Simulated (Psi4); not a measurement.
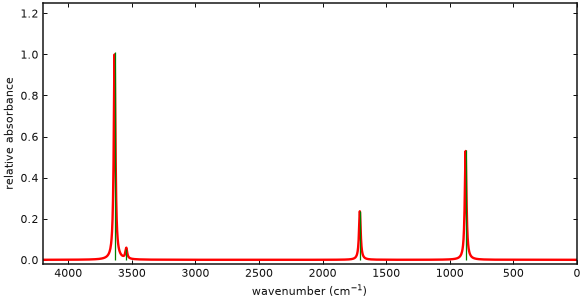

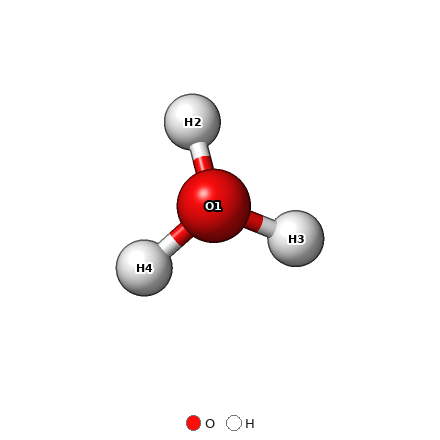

Infrared spectrum of H₃O⁺, SMILES [OH3+]. Unscaled harmonic wavenumbers and double-harmonic intensities, CAM-B3LYP/6-31G(d), Psi4, at a geometry relaxed at this level, isolated molecule. Modes within 2 cm⁻¹ of each other count as one line, with their intensities summed. Lorentzian lines of 16 cm⁻¹ full width. Close modes add up in the curve.

List the modes.

| cm⁻¹ | km/mol |
| --- | --- |
| 875.4 | 551.4 |
| 1707.1 (×2) | 245.1 |
| 3543.3 | 53.7 |
| 3635.5 (×2) | 1047.9 |

Known limits of this run: double-zeta basis.

The Psi4 run behind this (4 atoms in its input) took 27 s on one thread of Intel Xeon 6975P-C (Granite Rapids). The host was shared with other jobs, which can slow a run.
